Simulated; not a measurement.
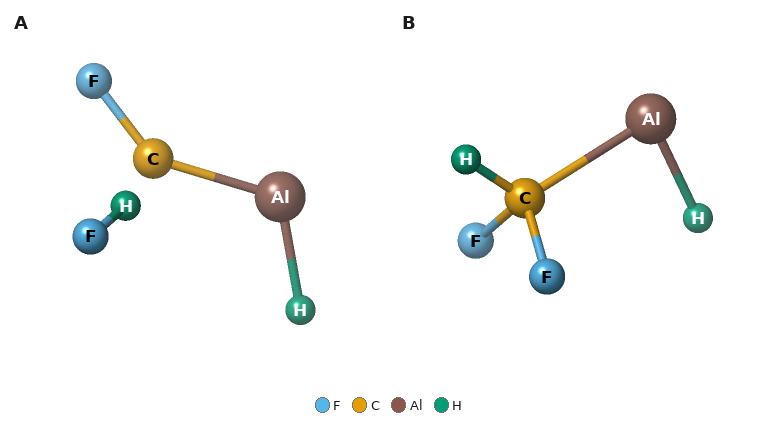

2 stationary structures of one formula. Charge −1, singlet. Geometries: PBE-D4/def2-SVPD. Electronic energies: PBE-D4/def2-SVPD, without zero-point energy. No frequency run is at hand to confirm each as a minimum.

Question: Which is lowest in energy, and by how much?

Answer: B is lowest; A lies 29.7 kcal/mol above it (C1).

Run times: of two timed runs behind this (inputs of 6 atoms), the shorter needed 19 s of wall time and the longer 53 s, on 2 threads of Arm Neoverse V1. The hosts were shared with other jobs. The program was a development build.
